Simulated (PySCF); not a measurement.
OF2 (SMILES FOF)

Input

```
{"job": {"kind": "nmr", "xc": "PBE0", "basis": "pcSseg-1"}, "charge": 0, "multiplicity": 1}
F     -1.093230     0.257069    -0.000000
O      0.264053     0.500531     0.000000
F      0.829177    -0.757599     0.000000
```

Launched as:

```sh
OMP_NUM_THREADS=1 python probes_run.py task.json out
```

Geometry: PBE0-D3(BJ)/def2-SVP.

Computed with PBE0/pcSseg-1, SCF density, gas phase, non-relativistic (PySCF).

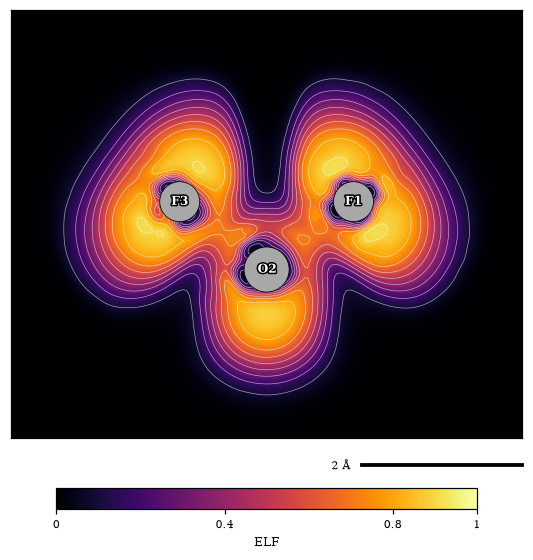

Figure 1. ELF on the molecular plane. Grey discs cover the atomic cores.

What does the map show?

Answer.
- The section cuts through F and O sites.
- O–F (1.38 Å): the ELF peaks at about 0.70 between the atoms.
- The ELF also peaks beside O2, F1 and F3, away from the bonds: lone-pair regions.

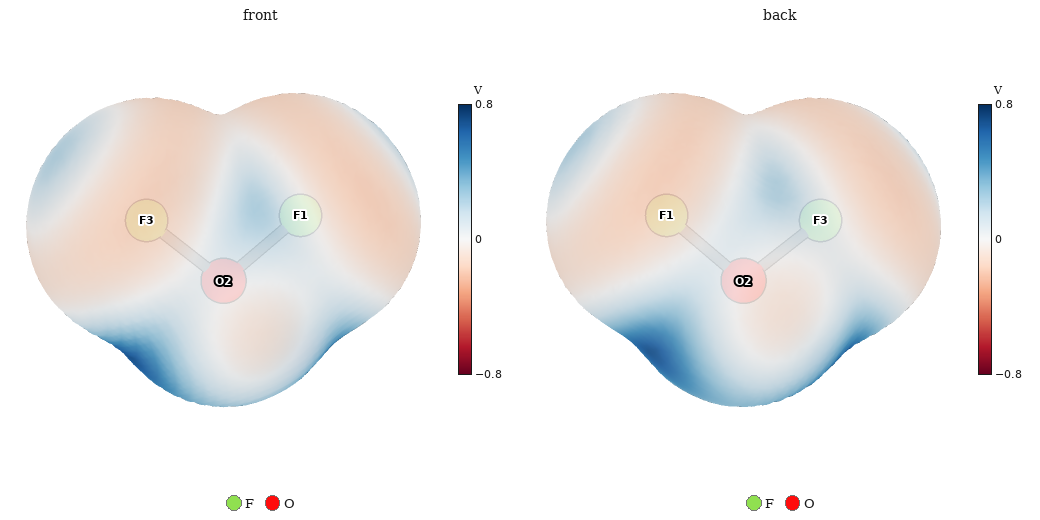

Figure 2. The molecular electrostatic potential painted on the density surface at 0.001 e/bohr³, seen from the front and from behind; red is negative and blue positive.

Where is the surface potential most negative and most positive?

Answer. The most negative region (about −0.2 V) lies over F1 and F3, the most positive (about +0.7 V) over O2.

Cost: the PBE0/pcSseg-1 NMR shielding run behind this (3 atoms in its input) took 1.8 s of wall time on one thread of Arm Neoverse V1, with a peak memory of 0.27 GiB. The host was shared with other jobs.
